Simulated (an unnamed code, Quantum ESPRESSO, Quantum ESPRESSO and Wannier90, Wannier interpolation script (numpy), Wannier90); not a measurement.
# free-standing square Re monolayer, spacing 3.069 A: anomalous Hall and Nernst conductivities from Wannier functions

Wanted: a Wannier model of free-standing square Re monolayer, spacing 3.069 A with spin–orbit coupling, checked against the run, and its Hall response.

Method: PBEsol, plane waves, spinors with spin–orbit coupling; Wannier interpolation, in Quantum ESPRESSO and Wannier90.

### 1. Starting point

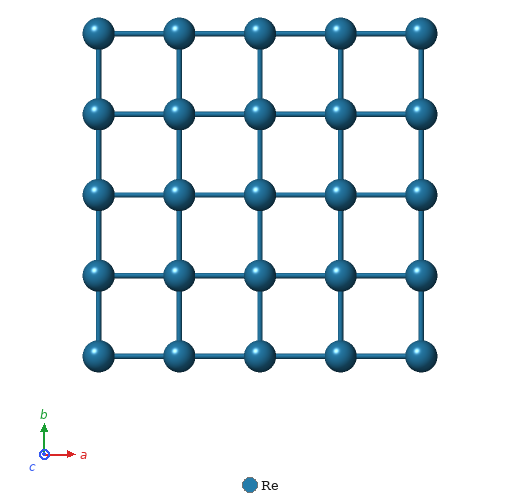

The cell as given, from above (rhenium blue). 4×4×1 cells are drawn. Some periodic images of atoms are drawn too.

The cell holds 1 atom: 1 Re. Cell: a = 3.069 Å, b = 3.069 Å, c = 14.000 Å, α = 90.0°, β = 90.0°, γ = 90.0°. model lattice. Vacuum lies along c.

 

### 2. The state with spin–orbit coupling

Without spin–orbit coupling the anomalous Hall conductivity of a collinear magnet vanishes, so the run uses two-component states. It also sets the energy scale for the windows of the Wannier step. With the coupling on, the direction of the moments lowers the symmetry and decides which components may be finite.

Starting order: parallel moments, majority spin along (0.00, 0.00, 1.00).

Contents of scf.in:

```
&control
  calculation = 'scf', prefix = 'w', outdir = './tmp', pseudo_dir = './pseudo'
/
&system
  ibrav = 0, nat = 1, ntyp = 1
  ecutwfc = 49
  occupations = 'smearing', smearing = 'fd', degauss = 0.003675
  nbnd = 29
  noncolin = .true., lspinorb = .true.
  starting_magnetization(1) = 0.100, angle1(1) = 0.0000, angle2(1) = 0.0000
/
&electrons
  conv_thr = 1e-09, mixing_beta = 0.7, mixing_mode = 'plain', electron_maxstep = 100
/
CELL_PARAMETERS angstrom
 3.06900000 0.00000000 0.00000000
 0.00000000 3.06900000 0.00000000
 0.00000000 0.00000000 14.00000000
ATOMIC_SPECIES
 Re 1.0 Re.upf
ATOMIC_POSITIONS crystal
 Re 0.00000000 0.00000000 0.50000000
K_POINTS automatic
 7 7 1 0 0 0
```

Launch:

```bash
$ OMP_NUM_THREADS=1 mpirun -n 2 pw.x -nk 2 -in scf.in > scf.out
```

The program printed:

```text
[excerpt: banner, timings and solver notes left out]
Program PWSCF v.7.5 starts
     bravais-lattice index     =            0
     lattice parameter (alat)  =       5.7996  a.u.
     unit-cell volume          =     889.8533 (a.u.)^3
     number of atoms/cell      =            1
     number of atomic types    =            1
     number of electrons       =        15.00
     number of Kohn-Sham states=           29
     kinetic-energy cutoff     =      49.0000  Ry
     charge density cutoff     =     196.0000  Ry
     scf convergence threshold =      1.0E-09
     mixing beta               =       0.7000
     number of iterations used =            8  plain     mixing
     Exchange-correlation= PBESOL
                           (   1   4  10   8   0   0   0)
     Noncollinear calculation with spin-orbit
     celldm(1)=   5.799569  celldm(2)=   0.000000  celldm(3)=   0.000000
     celldm(4)=   0.000000  celldm(5)=   0.000000  celldm(6)=   0.000000
     crystal axes: (cart. coord. in units of alat)
               a(1) = (   1.000000   0.000000   0.000000 )
               a(2) = (   0.000000   1.000000   0.000000 )
               a(3) = (   0.000000   0.000000   4.561746 )
     reciprocal axes: (cart. coord. in units 2 pi/alat)
               b(1) = (  1.000000  0.000000  0.000000 )
               b(2) = (  0.000000  1.000000  0.000000 )
               b(3) = (  0.000000  0.000000  0.219214 )
     PseudoPot. # 1 for Re read from file:
     ./pseudo/Re.upf
     Pseudo is Norm-conserving + core correction, Zval = 15.0
     Generated using ONCVPSP code by D. R. Hamann
     atomic species   valence    mass     pseudopotential
     Re               15.00     1.00000     Re( 1.00)
     16 Sym. Ops., with inversion, found
   Cartesian axes
     site n.     atom                  positions (alat units)
         1        Re     tau(   1) = (   0.0000000   0.0000000   2.2808732  )
     number of k points=    10  Fermi-Dirac smearing, width (Ry)=  0.0037
                       cart. coord. in units 2pi/alat
        k(    1) = (   0.0000000   0.0000000   0.0000000), wk =   0.0204082
        k(    2) = (   0.0000000   0.1428571   0.0000000), wk =   0.0816327
        k(    3) = (   0.0000000   0.2857143   0.0000000), wk =   0.0816327
        k(    4) = (   0.0000000   0.4285714   0.0000000), wk =   0.0816327
        k(    5) = (   0.1428571   0.1428571   0.0000000), wk =   0.0816327
        k(    6) = (   0.1428571   0.2857143   0.0000000), wk =   0.1632653
        k(    7) = (   0.1428571   0.4285714   0.0000000), wk =   0.1632653
        k(    8) = (   0.2857143   0.2857143   0.0000000), wk =   0.0816327
[... cut ...]
          k = 0.1429 0.4286 0.0000 (  5165 PWs)   bands (ev):
   -81.7173 -81.0814 -51.3584 -51.2539 -40.6295 -40.5428 -39.9233 -39.9214
    -4.0858  -3.5356  -3.4530  -2.8444  -2.6925  -2.2708  -2.1176  -1.5893
    -0.4902  -0.4347  -0.3306   0.2114   2.9855   3.3007   3.6982   4.3479
     6.0775   6.2643   6.7138   7.0660   7.5931
          k = 0.2857 0.2857 0.0000 (  5149 PWs)   bands (ev):
   -81.7165 -81.0806 -51.3606 -51.2558 -40.6336 -40.5385 -39.9367 -39.9298
    -3.8216  -3.3281  -2.9823  -2.7340  -2.4864  -2.4234  -1.8804  -1.7144
    -1.5899  -1.2273  -1.0346  -0.5015   3.2659   4.1385   5.4321   5.6368
     6.6692   6.7441   6.9023   7.1472   7.1618
          k = 0.2857 0.4286 0.0000 (  5123 PWs)   bands (ev):
   -81.7136 -81.0777 -51.3712 -51.2646 -40.6722 -40.5478 -39.9734 -39.9352
    -3.7820  -3.3491  -3.1634  -2.6300  -2.4171  -2.1722  -2.0409  -1.4802
    -1.2639  -0.2753   0.4214   0.9954   3.6436   4.2021   4.7073   5.6559
     7.0050   7.1995   7.5016   7.9473   8.4260
          k = 0.4286 0.4286 0.0000 (  5093 PWs)   bands (ev):
   -81.7107 -81.0748 -51.3816 -51.2732 -40.7082 -40.5543 -40.0119 -39.9422
    -4.2969  -3.7550  -3.2124  -2.7917  -2.5257  -1.8619  -1.7816  -0.0651
     0.0689   0.7089   1.3436   1.9015   3.7392   4.2734   6.0598   6.1343
     6.9729   7.2089   7.9434   8.3948   8.5534
     the Fermi energy is    -1.6598 ev
!    total energy              =    -173.44515320 Ry
     estimated scf accuracy    <          7.4E-10 Ry
     smearing contrib. (-TS)   =      -0.00164926 Ry
     internal energy E=F+TS    =    -173.44350394 Ry
     The total energy is F=E-TS. E is the sum of the following terms:
     one-electron contribution =    -338.73977710 Ry
     hartree contribution      =     165.23034037 Ry
     xc contribution           =     -33.94979712 Ry
     ewald contribution        =      34.01572990 Ry
     total magnetization       =    -0.00    -0.00     1.81 Bohr mag/cell
     absolute magnetization    =     1.83 Bohr mag/cell
     convergence has been achieved in  11 iterations
     XML data file, charge density, pseudopotentials, collected wavefunctions
     Called by init_run:
     Called by electrons:
     Called by c_bands:
     Called by *egterg:
     Called by h_psi:
                                        0.00s GPU  (     310 calls)
     General routines
     Parallel routines
=------------------------------------------------------------------------------=
   JOB DONE.
=------------------------------------------------------------------------------=
=------------------------------------------------------------------------------=
   JOB DONE.
=------------------------------------------------------------------------------=
```

Wall time 28 s (2 MPI ranks of Arm Neoverse V1, shared host); 56 s of CPU time.

This step gave:

```
Fermi energy           : -1.660 eV
magnetization          : 0, 0, 1.81 μB
absolute magnetization : 1.83 μB
```

Spin moment in the sphere by atom:

```
atom  x (μB)  y (μB)  z (μB)  size
 Re1    0.00    0.00    1.44  1.44
```

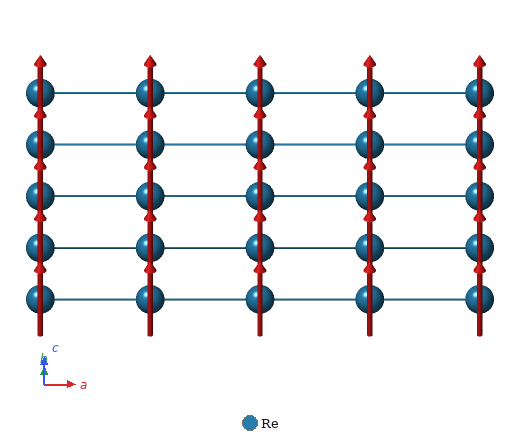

Spin moment in the sphere as arrows, the longest 1.44 μB. 4×4×1 cells are drawn. Some periodic images of atoms are drawn too.

The run ends ferromagnetic, in the typed pattern.

### 3. States along a path

A path that lies mostly off the mesh serves as the test of the interpolation.

Contents of bands.in:

```
&control
  calculation = 'bands', prefix = 'w', outdir = './tmp', pseudo_dir = './pseudo', verbosity = 'low'
/
&system
  ibrav = 0, nat = 1, ntyp = 1
  ecutwfc = 49
  occupations = 'smearing', smearing = 'fd', degauss = 0.003675
  nbnd = 29
  noncolin = .true., lspinorb = .true.
  starting_magnetization(1) = 0.100, angle1(1) = 0.0000, angle2(1) = 0.0000
/
&electrons
  conv_thr = 1e-09, mixing_beta = 0.7, mixing_mode = 'plain', electron_maxstep = 100, diago_full_acc = .true.
/
CELL_PARAMETERS angstrom
 3.06900000 0.00000000 0.00000000
 0.00000000 3.06900000 0.00000000
 0.00000000 0.00000000 14.00000000
ATOMIC_SPECIES
 Re 1.0 Re.upf
ATOMIC_POSITIONS crystal
 Re 0.00000000 0.00000000 0.50000000
K_POINTS crystal_b
4
 0.00000000 0.00000000 0.00000000 10
 0.00000000 0.50000000 0.00000000 10
 0.50000000 0.50000000 0.00000000 10
 0.00000000 0.00000000 0.00000000 10
```

Launch:

```bash
$ OMP_NUM_THREADS=1 mpirun -n 2 pw.x -nk 2 -in bands.in > bands.out
```

The program printed:

```text
[excerpt: banner, timings and solver notes left out]
[banner, memory and clock lines left out]
     bravais-lattice index     =            0
     lattice parameter (alat)  =       5.7996  a.u.
     unit-cell volume          =     889.8533 (a.u.)^3
     number of atoms/cell      =            1
     number of atomic types    =            1
     number of electrons       =        15.00
     number of Kohn-Sham states=           29
     kinetic-energy cutoff     =      49.0000  Ry
     charge density cutoff     =     196.0000  Ry
     Exchange-correlation= PBESOL
[...]
-0.6464  -0.4783  -0.2419   0.0159   0.4494   0.6226   3.0515   3.2399
     4.0986   4.2964   4.7197   4.9947   7.5917
          k = 0.0000 0.0000 0.0000 (  5203 PWs)   bands (ev):
   -81.7266 -81.0908 -51.3216 -51.2235 -40.5072 -40.4918 -39.9052 -39.7937
    -6.6505  -6.1712  -4.3535  -3.7209  -3.3541  -1.9489  -1.1024  -1.0320
    -0.5828  -0.4597  -0.3304   0.1312   0.2462   0.5371   2.9760   3.1641
     4.0070   4.2006   4.6489   4.9258   7.4986
     XML data file, pseudopotentials, collected wavefunctions
                                        0.00s GPU  (     918 calls)
                                        0.00s GPU  (     918 calls)
```

Elapsed: 54 s, on 2 MPI ranks.

### 4. Non-self-consistent run

This interface needs every point of a uniform mesh, without symmetry, and many empty states for the outer window.

Contents of nscf.in:

```
&control
  calculation = 'nscf', prefix = 'w', outdir = './tmp', pseudo_dir = './pseudo', verbosity = 'low'
/
&system
  ibrav = 0, nat = 1, ntyp = 1
  ecutwfc = 49
  occupations = 'smearing', smearing = 'fd', degauss = 0.003675
  nbnd = 89
  noncolin = .true., lspinorb = .true.
  starting_magnetization(1) = 0.100, angle1(1) = 0.0000, angle2(1) = 0.0000
  nosym = .true., noinv = .true.
/
&electrons
  conv_thr = 1e-09, mixing_beta = 0.7, mixing_mode = 'plain', electron_maxstep = 100, diago_full_acc = .true.
/
CELL_PARAMETERS angstrom
 3.06900000 0.00000000 0.00000000
 0.00000000 3.06900000 0.00000000
 0.00000000 0.00000000 14.00000000
ATOMIC_SPECIES
 Re 1.0 Re.upf
ATOMIC_POSITIONS crystal
 Re 0.00000000 0.00000000 0.50000000
K_POINTS crystal
25
 0.0000000000 0.0000000000 0.0000000000 0.04000000
 0.0000000000 0.2000000000 0.0000000000 0.04000000
 0.0000000000 0.4000000000 0.0000000000 0.04000000
 ... (the rest of the uniform mesh)
```

Launch:

```bash
$ OMP_NUM_THREADS=1 mpirun -n 2 pw.x -nk 2 -in nscf.in > nscf.out
```

The program printed:

```text
[excerpt: banner, timings and solver notes left out]
[banner, memory and clock lines left out]
     bravais-lattice index     =            0
     lattice parameter (alat)  =       5.7996  a.u.
     unit-cell volume          =     889.8533 (a.u.)^3
     number of atoms/cell      =            1
     number of atomic types    =            1
     number of electrons       =        15.00
     number of Kohn-Sham states=           89
     kinetic-energy cutoff     =      49.0000  Ry
     charge density cutoff     =     196.0000  Ry
[...]
17.2742  17.9134  18.0694  18.3229  18.3363  18.3738  18.5822  18.6502
    19.0709  19.1014  19.4049  19.9591  20.1809  20.5956  20.7202  21.0710
    21.5770  21.7529  21.8305  22.2398  22.3225  22.6684  22.8530  23.1286
    23.4228  23.6986  23.7540  23.9774  24.0367  24.1530  24.4157  24.4510
    24.8510
     the Fermi energy is    -1.6677 ev
     (compare with:    -1.6598 eV, computed in scf)
     XML data file, pseudopotentials, collected wavefunctions
                                        0.00s GPU  (     957 calls)
                                        0.00s GPU  (     957 calls)
```

Wall time 3.5 min (2 MPI ranks); 6.9 min of CPU time.

### 5. The interface to Wannier90

Overlaps between neighbouring points give spreads and the position operator; the spin matrices serve the spin current.

Contents of pw2wan.in:

```
&inputpp
  outdir = './tmp', prefix = 'w', seedname = 'w'
  write_mmn = .true., write_amn = .true., write_spn = .true., spn_formatted = .true.
/
```

Launch:

```bash
$ OMP_NUM_THREADS=1 mpirun -n 2 pw2wannier90.x -in pw2wan.in > pw2wannier90.out
```

The program printed:

```text
[excerpt: banner, timings and solver notes left out]
[banner, memory and clock lines left out]
     Reading nscf_save data
     ./tmp/w.save/
     IMPORTANT: XC functional enforced from input :
     Exchange-correlation= PBESOL
                           (   1   4  10   8   0   0   0)
     Any further DFT definition will be discarded
     Please, verify this is what you really want
     Reading collected, re-writing distributed wavefunctions
      Spin CASE ( non-collinear )
  Wannier mode is: standalone
  -----------------
  *** Reading nnkp
  -----------------
[...]
0.000000    0.000000    2.280873  1  1  1    1.000000
[... cut ...]
  *** Compute  A projections
  Number of local k points =       25
  AMN calculated
  ---------------
  *** Compute  M
  ---------------
  Number of local k points =       25
  MMN calculated
  ------------------
  *** Compute  Spin
  ------------------
  Number of local k points =       25
  SPIN calculated
  *** Orbital terms are not computed
  *** SHC terms are not computed
  ----------------
  *** Write bands
  ----------------
  *** Plot info is not printed
  *** Parity info is not printed
  ------------
  *** Stop pp
  ------------
     Internal routines:
     Internal routines:
```

Elapsed: 26 s, on 2 MPI ranks.

### 6. Wannier90

Wannier90 first disentangles the subspace, then fixes the gauge.

Contents of w.win:

```
num_wann = 18
num_bands = 81
exclude_bands = 1-8
dis_win_max = 23.99
dis_froz_max = 1.34
dis_num_iter = 200
dis_conv_tol = 1e-7
dis_mix_ratio = 0.8
num_iter = 200
conv_tol = 1e-6
conv_window = 4
num_print_cycles = 50
guiding_centres = true
spinors = true
spn_formatted = true
write_u_matrices = true
begin projections
f=0.000000,0.000000,0.500000:s;p;d
end projections
begin unit_cell_cart
ang
 3.06900000 0.00000000 0.00000000
 0.00000000 3.06900000 0.00000000
 0.00000000 0.00000000 14.00000000
end unit_cell_cart
begin atoms_frac
Re 0.00000000 0.00000000 0.50000000
end atoms_frac
mp_grid = 5 5 1
begin kpoints
 0.0000000000 0.0000000000 0.0000000000
 0.0000000000 0.2000000000 0.0000000000
 0.0000000000 0.4000000000 0.0000000000
 ... (the rest of the uniform mesh)
end kpoints
```

Launch:

```bash
$ OMP_NUM_THREADS=1 mpirun -n 2 wannier90.x w > wannier90.out
```

The program printed:

```text
[excerpt: banners, tables of k-points and intermediate centres left out]
                                    SYSTEM
                                    ------
                              Lattice Vectors (Ang)
                    a_1     3.069000   0.000000   0.000000
                    a_2     0.000000   3.069000   0.000000
                    a_3     0.000000   0.000000  14.000000
                   Unit Cell Volume:     131.86265  (Ang^3)
                        Reciprocal-Space Vectors (Ang^-1)
                    b_1     2.047307   0.000000   0.000000
                    b_2     0.000000   2.047307   0.000000
                    b_3     0.000000   0.000000   0.448799
 *----------------------------------------------------------------------------*
 |   Site       Fractional Coordinate          Cartesian Coordinate (Ang)     |
 +----------------------------------------------------------------------------+
 | re   1   0.00000   0.00000   0.50000   |    0.00000   0.00000   7.00000    |
 *----------------------------------------------------------------------------*
                                ------------
                                K-POINT GRID
                                ------------
             Grid size =  5 x  5 x  1      Total points =   25
 *---------------------------------- MAIN ------------------------------------*
 |  Number of Wannier Functions               :                18             |
 |  Number of Objective Wannier Functions     :                18             |
 |  Number of input Bloch states              :                81             |
 |  Output verbosity (1=low, 5=high)          :                 1             |
[... cut ...]
 +---------------------------------------------------------------------+<-- DIS
[... further iterations ...]
             <<<      Delta < 1.000E-07  over  3 iterations     >>>
             <<< Disentanglement convergence criteria satisfied >>>
        Final Omega_I    20.34027113 (Ang^2)
 +----------------------------------------------------------------------------+
 Writing checkpoint file w.chk... done
 *------------------------------- WANNIERISE ---------------------------------*
[... further iterations ...]
 Initial State
[... further iterations ...]
    100    -0.196E-01     0.2294151896       25.8698771126       3.29  <-- CONV
    150    -0.340E-02     0.0820229261       25.5696668671       3.54  <-- CONV
    200    -0.141E-02     0.0473979763       25.4802056198       3.79  <-- CONV
 Final State
  WF centre and spread    1  ( -0.040725, -0.139179, -6.100636 )     1.59523013
  WF centre and spread    2  ( -0.086236, -0.211570, -6.191047 )     1.47419745
  WF centre and spread    3  ( -0.108125, -0.115614,  5.973607 )     1.62208266
  WF centre and spread    4  (  0.199521, -0.409572,  6.296421 )     1.45415734
  WF centre and spread    5  (  0.510929, -0.514693, -6.878712 )     1.48009321
  WF centre and spread    6  ( -0.479175, -0.484991, -6.964891 )     1.42376658
  WF centre and spread    7  ( -0.510732,  0.500077, -6.729177 )     1.50044931
  WF centre and spread    8  (  0.433470,  0.414207, -6.506061 )     1.43631977
  WF centre and spread    9  ( -0.492685, -0.490595, -6.907561 )     1.46707258
  WF centre and spread   10  (  0.459834, -0.431928, -6.802855 )     1.41510320
  WF centre and spread   11  (  0.148309,  0.034886,  6.668976 )     1.35149114
  WF centre and spread   12  ( -0.449163,  0.191165,  6.364210 )     1.45294155
  WF centre and spread   13  ( -0.000879,  0.242608,  6.649086 )     1.37639705
  WF centre and spread   14  (  0.382988,  0.450488,  6.466362 )     1.45463191
  WF centre and spread   15  ( -0.009691, -0.013327,  6.995667 )     1.01080001
  WF centre and spread   16  (  0.013285,  0.010094,  6.995799 )     1.01477764
  WF centre and spread   17  (  0.505939,  0.498882, -6.677138 )     1.49633961
  WF centre and spread   18  ( -0.478954,  0.471893, -6.656665 )     1.45435448
  Sum of centres and spreads ( -0.002090,  0.002833,-14.004614 )    25.48020562
         Spreads (Ang^2)       Omega I      =    20.340271130
        ================       Omega D      =     0.006305052
                               Omega OD     =     5.133629437
    Final Spread (Ang^2)       Omega Total  =    25.480205620
 Writing checkpoint file w.chk... done
 *---------------------------------------------------------------------------*
 |                               PLOTTING                                    |
 *---------------------------------------------------------------------------*
 *===========================================================================*
 *===========================================================================*
 All done: wannier90 exiting
```

Numbers from this step:

| Property | Result |
| --- | --- |
| gauge-invariant spread | 20.34 Å² |
| diagonal spread | 0.006305 Å² |
| off-diagonal spread | 5.134 Å² |
| total spread | 25.48 Å² |

[end of part 1 of 3]

[Logs and program files are shortened in this print: banners, set-up blocks, solver, clock and traceback lines can be left out without a mark of their own.]

[Logs are printed without paths, hosts, clocks, repeated set-up lines and the standing remarks that a program may print on its own settings, such as how far it seeks lower states.]

[Hosts, paths, dates, database ids (printed as entryN), source tags and the programs' standing remarks are cut or masked in the printed files.]

[Where a cell is said to come from a database of computed structures, the database is the Materials Project.]

[Lattice constants of own cells that a recipe calls measured were typed without a cited source.]
